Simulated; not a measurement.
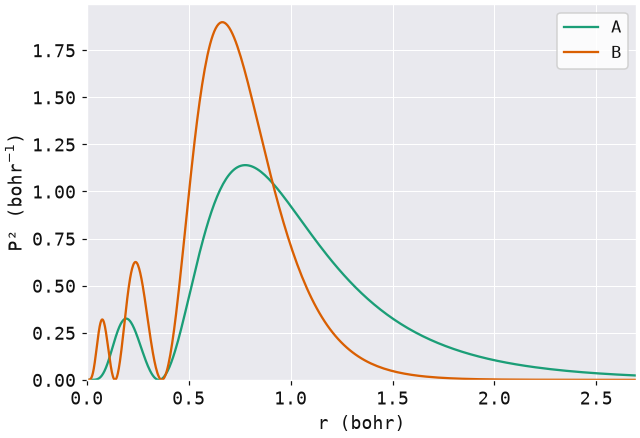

No⁺ (Z = 102, 101 electrons); electrons: [Rn] 5f14 7s1. Theory: Dirac Kohn-Sham, BLYP, spin-unpolarised, spherical densities, finite nucleus (computed with the in-house radial solver).

The plot shows the radial probability densities P² (large components) of 5d5/2 and 5f5/2.

### Which curve belongs to which orbital?

A is 5f5/2; B is 5d5/2. 5d5/2: outer maximum at 0.665 bohr, ⟨r⟩ = 0.729 bohr, 2 nodes, eigenvalue −146.1 eV; 5f5/2: outer maximum at 0.778 bohr, ⟨r⟩ = 1.04 bohr, 1 node, eigenvalue −13.8 eV.

Cost: the run behind this took 0.19 s (wall time) on one thread (processor not recorded).
